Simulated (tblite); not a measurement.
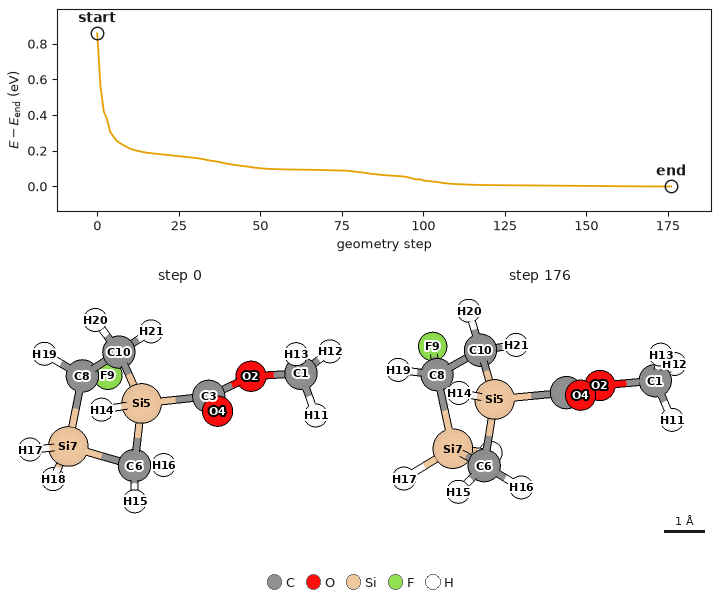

First and last geometry of a relaxation of C5H11FO2Si2, with the history of the run. Style: ball-and-stick. Shown at a tilt.

Method: GFN2-xTB geometry optimisation, gas phase in tblite 0.8.0. 

Question: What do the curves and the structures tell?

Answer: It converged. The atom that moves furthest after the best rigid fit is H18 (2.11 Å). Largest moves by element: H 2.11 Å, F 1.18 Å, Si 0.79 Å, C 0.55 Å, O 0.48 Å. Near-neighbour distances that change, for instance: C3–Si5 1.825 → 1.915 Å, Si5–C10 1.826 → 1.901 Å, Si7–C8 1.851 → 1.924 Å, C3–O4 1.262 → 1.205 Å. Bond angles that change, for instance: O2–C3–Si5 123.0° → 110.5°, Si5–C6–Si7 94.9° → 106.5°, H15–C6–H16 115.2° → 105.9°. Among other motions, torsion angles change about Si7–C8 by about 75°, C6–Si7 by about 60°, C8–C10 by about 55°. The energy falls by 0.859 eV in 176 geometry steps.

Time and hardware: the GFN2-xTB geometry optimisation behind this (21 atoms in its input) took 3.4 s (wall time) on one thread of Arm Neoverse N1, with a peak memory of 0.18 GiB. The host was shared with other jobs.
